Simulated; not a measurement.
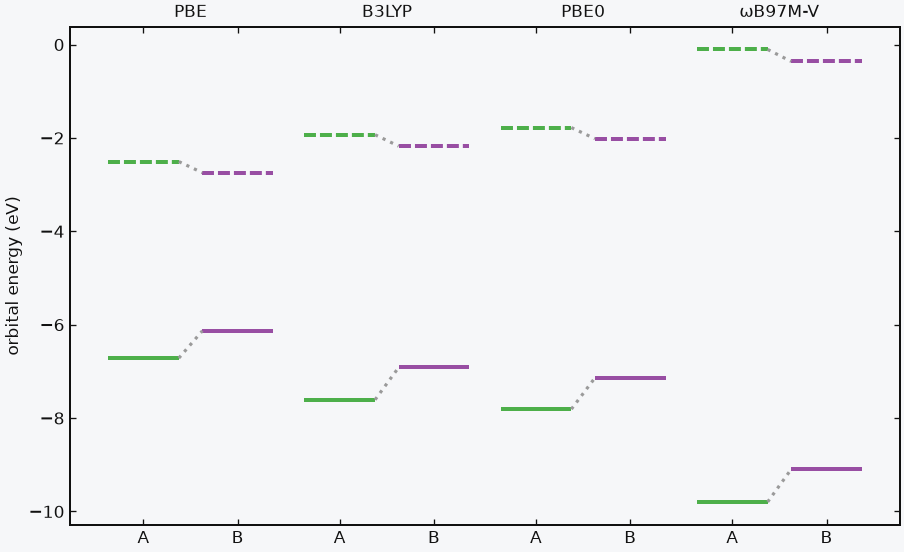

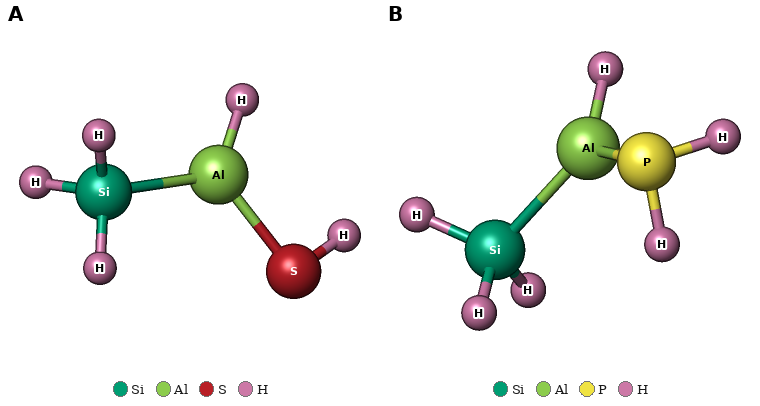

One change: A, AlSiH₅S (SMILES [SiH3][AlH][SH]), becomes B, AlSiPH₆ (SMILES [SiH3][AlH][PH2]). SH on Al is replaced by PH₂. HOMO (solid) and LUMO (dashed) computed in def2-TZVPP at PBE0-D4/def2-TZVP geometries, both minima by their frequencies, gas phase.

### What does the change do to HOMO and LUMO?

PBE: the HOMO rises by 0.58 eV, the LUMO falls by 0.24 eV, and the separation goes from 4.21 to 3.39 eV. B3LYP: the HOMO rises by 0.69 eV, the LUMO falls by 0.24 eV, and the separation goes from 5.68 to 4.74 eV. PBE0: the HOMO rises by 0.67 eV, the LUMO falls by 0.24 eV, and the separation goes from 6.03 to 5.12 eV. ωB97M-V: the HOMO rises by 0.70 eV, the LUMO falls by 0.26 eV, and the separation goes from 9.69 to 8.74 eV.

### Do the functionals agree on the effect?

They agree on the direction for both levels; the HOMO shift lies between 0.58 and 0.70 eV and the LUMO shift between −0.26 and −0.24 eV, while the separations themselves differ by up to 5.5 eV between functionals.
